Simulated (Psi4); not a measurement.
# P3H3 (SMILES [pH]1[pH][pH]1): SCS-DLPNO-MP2/cc-pV(D+d)Z (density fitting, density fitting for correlation, pno convergence loose)

What is the energy change on altering one bond length of P3H3 at SCS-DLPNO-MP2/cc-pV(D+d)Z (density fitting, density fitting for correlation, pno convergence loose)? 

The calculation is run with Psi4 1.11.

### Step 1. The system as given

P3H3: 6 atoms, total charge 0, spin state singlet. SMILES: `[pH]1[pH][pH]1`. Geometry: relaxed at GFN2-xTB.

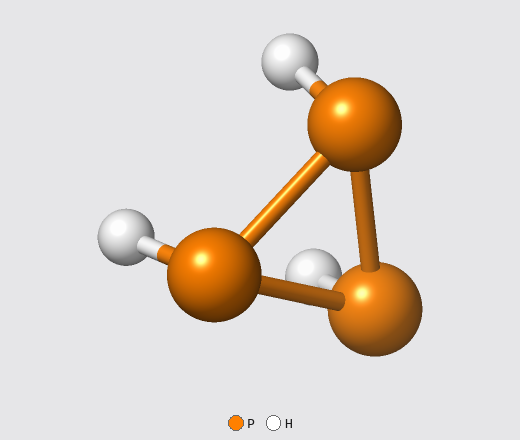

The structure, seen from a chosen angle (phosphorus orange, hydrogen white).

### Step 2. The energy at SCS-DLPNO-MP2/cc-pV(D+d)Z (density fitting, density fitting for correlation, pno convergence loose)

h3p3.json

```json
{
  "schema_name": "qcschema_input",
  "schema_version": 1,
  "molecule": {
    "schema_name": "qcschema_molecule",
    "schema_version": 2,
    "symbols": ["P", "P", "P", "H", "H", "H"],
    "geometry": [-1.66893052, -1.91034304, -1.00278317, 2.39039016, -1.15883675, -0.62141754, -0.12290779, -0.67512356, 2.64074108, -2.37805025, 0.47630547, -1.90212273, 2.35539244, 1.3524203, -1.45860401, -0.57589404, 1.91555868, 2.34420526],
    "molecular_charge": 0,
    "molecular_multiplicity": 1,
    "fix_symmetry": "c1"
  },
  "driver": "energy",
  "model": {
    "method": "scs-dlpno-mp2",
    "basis": "cc-pV(D+d)Z"
  },
  "keywords": {
    "scf_type": "df",
    "freeze_core": true,
    "pno_convergence": "loose"
  }
}
```

The run is started by

```
$ psi4 --qcschema h3p3.json -n 1 --memory 1600MB
```

stdout:

```text
[...]
  Running in c1 symmetry.
[...]
  Nuclear repulsion =  197.727106659820123
[...]
  Multiplicity = 1
[...]
  Nalpha       = 24
  Nbeta        = 24
[...]
    Number of basis functions: 84
[...]
   @DF-RHF iter   1: -1023.92554879540251   -1.79788e-01   2.22225e-03 ADIIS/DIIS
[...]
    Orbital Energies [Eh]
    ---------------------
    Doubly Occupied:
       1A    -79.960036     2A    -79.960016     3A    -79.960014
       4A     -7.503493     5A     -7.503277     6A     -7.503267
       7A     -5.397178     8A     -5.396730     9A     -5.396720
      10A     -5.395622    11A     -5.395612    12A     -5.395386
      13A     -5.395095    14A     -5.394905    15A     -5.394895
      16A     -0.983157    17A     -0.753724    18A     -0.753651
      19A     -0.591440    20A     -0.450339    21A     -0.450284
      22A     -0.426149    23A     -0.351760    24A     -0.351697
[...]
  @DF-RHF Final Energy: -1023.96422227370851
   => Energetics <=
    Nuclear Repulsion Energy =            197.7271066598201230
    One-Electron Energy =               -1811.2537609161868204
    Two-Electron Energy =                 589.5624319826582678
    Total Energy =                      -1023.9642222737085149
[...]
 Multipole Moments:
 ------------------------------------------------------------------------------------
     Multipole            Electronic (a.u.)      Nuclear  (a.u.)        Total (a.u.)
 ------------------------------------------------------------------------------------
 L = 1.  Multiply by 2.5417464519 to convert [e a0] to [Debye]
 Dipole X            :          0.4715260           -0.5935209           -0.1219949
 Dipole Y            :         -2.9484212            3.7128221            0.7644009
 Dipole Z            :          0.8007522           -1.0079867           -0.2072345
 Magnitude           :                                                    0.8013349
[...]
  @LMP2 iter   5:  -0.355775104344 -3.519e-08  4.342e-07
[...]
```

The result, in JSON:

```text
{
 "driver": "energy",
 "model": {
  "method": "scs-dlpno-mp2",
  "basis": "cc-pV(D+d)Z"
 },
 "success": true,
 "return_result": -1024.3193404451515,
 "properties": {
  "calcinfo_nbasis": 84,
  "calcinfo_nmo": 84,
  "calcinfo_nalpha": 24,
  "calcinfo_nbeta": 24,
  "calcinfo_natom": 6,
  "nuclear_repulsion_energy": 197.72710665982012,
  "return_energy": -1024.3193404451515,
  "scf_one_electron_energy": -1811.2537609161868,
  "scf_two_electron_energy": 589.5624319826583,
  "scf_dipole_moment": [-0.12199488665572045, 0.7644008926638337, -0.20723451313222663],
  "scf_total_energy": -1023.9642222737085,
  "scf_iterations": 10,
  "mp2_same_spin_correlation_energy": -0.08307940230830385,
  "mp2_opposite_spin_correlation_energy": -0.27285419778361086,
  "mp2_singles_energy": 0.0,
  "mp2_doubles_energy": -0.3559087301111175,
  "mp2_correlation_energy": -0.3559087301111175,
  "mp2_total_energy": -1024.3201310038196
 }
}
```

It took 4.2 s on 1 thread of Intel Xeon Platinum 8259CL at 2.50GHz (Skylake/Cascade Lake), shared host; peak memory 0.28 GiB.

### Step 3. The distorted shape at the same level

run.py

```python
import numpy as np
from ase.calculators.psi4 import Psi4
from ase import Atoms

mol = Atoms(['P', 'P', 'P', 'H', 'H', 'H'], positions=[
    [-0.870196, -1.941170, -0.220526],
    [1.277904, -1.543490, -0.018716],
    [-0.052076, -1.287520, 1.707544],
    [-1.245446, -0.678210, -0.696436],
    [1.246420, 0.715670, -0.771860],
    [-0.291786, 0.083410, 1.550624],
])
calc = Psi4(atoms=mol, method='scs-dlpno-mp2', basis='cc-pV(D+d)Z', memory='1600MB', num_threads=1, charge=0, multiplicity=1, label='calc', reference='rhf')
calc.psi4.set_options({'scf_type': 'df', 'freeze_core': True, 'pno_convergence': 'loose'})
mol.calc = calc

print(f'energy: {mol.get_potential_energy():.6f} eV')
```

The run is started by

```
$ python run.py
```

calc.dat:

```text
[...]
  Running in c1 symmetry.
[...]
  Nuclear repulsion =  194.195748732076169
[...]
  Multiplicity = 1
[...]
  Nalpha       = 24
  Nbeta        = 24
[...]
    Number of basis functions: 84
[...]
   @DF-RHF iter   1: -1023.79617826532967   -3.81291e-01   2.26896e-03 ADIIS/DIIS
[...]
    Orbital Energies [Eh]
    ---------------------
    Doubly Occupied:
       1A    -80.014445     2A    -79.971447     3A    -79.971445
       4A     -7.549796     5A     -7.514990     6A     -7.514845
       7A     -5.441904     8A     -5.440583     9A     -5.440498
      10A     -5.408577    11A     -5.408262    12A     -5.407258
      13A     -5.407103    14A     -5.406584    15A     -5.406461
      16A     -0.988573    17A     -0.763599    18A     -0.723460
      19A     -0.562526    20A     -0.462933    21A     -0.437738
      22A     -0.385994    23A     -0.362606    24A     -0.338013
[...]
  @DF-RHF Final Energy: -1023.84594884220189
   => Energetics <=
    Nuclear Repulsion Energy =            194.1957487320761686
    One-Electron Energy =               -1803.4241179825080508
    Two-Electron Energy =                 585.3824204082299048
    Total Energy =                      -1023.8459488422018921
[...]
 Multipole Moments:
 ------------------------------------------------------------------------------------
     Multipole            Electronic (a.u.)      Nuclear  (a.u.)        Total (a.u.)
 ------------------------------------------------------------------------------------
 L = 1.  Multiply by 2.5417464519 to convert [e a0] to [Debye]
 Dipole X            :          0.2007344           -0.6056671           -0.4049327
 Dipole Y            :         -4.4894942            4.5844024            0.0949082
 Dipole Z            :          1.4384227           -1.2985485            0.1398742
 Magnitude           :                                                    0.4387970
[...]
  @LMP2 iter   5:  -0.370709403228 -6.765e-08  5.771e-07
[...]
```

Standard output:

```text
energy: -27870.391120 eV
```

It took 4.5 s on 1 thread of Intel Xeon Platinum 8259CL at 2.50GHz (Skylake/Cascade Lake), shared host; peak memory 0.29 GiB.

### Step 4. Outcome

At SCS-DLPNO-MP2/cc-pV(D+d)Z (density fitting, density fitting for correlation, pno convergence loose), 15 core orbitals frozen:

| quantity | value |
| --- | --- |
| first shape: total energy | -1024.31934 Eh |
| first shape: HOMO energy (Hartree–Fock orbitals) | -9.57 eV |
| first shape: LUMO energy (Hartree–Fock orbitals) | 2.52 eV |
| first shape: HOMO–LUMO gap (Hartree–Fock orbitals) | 12.09 eV |
| first shape: correlation energy (15 core orbitals frozen) | -355.1 mEh |
| distorted shape: total energy | -1024.21799 Eh |
| distorted shape: HOMO energy (Hartree–Fock orbitals) | -9.20 eV |
| distorted shape: LUMO energy (Hartree–Fock orbitals) | -0.19 eV |
| distorted shape: HOMO–LUMO gap (Hartree–Fock orbitals) | 9.01 eV |
| distorted shape: correlation energy (15 core orbitals frozen) | -372.0 mEh |
| energy change with the P2–H5 bond stretched from 1.401 to 2.382 Å | 2.758 eV |

One bond (distorted shape) is far stretched, which a spin-restricted single reference describes badly; perturbation theory on it can break down and give far too much correlation. With the P2–H5 bond stretched from 1.401 to 2.382 Å the energy rises by 2.76 eV (64 kcal/mol). The first shape isn't relaxed at this level, so the change isn't measured from a minimum. A restricted reference can't describe the breaking bond well at this length.
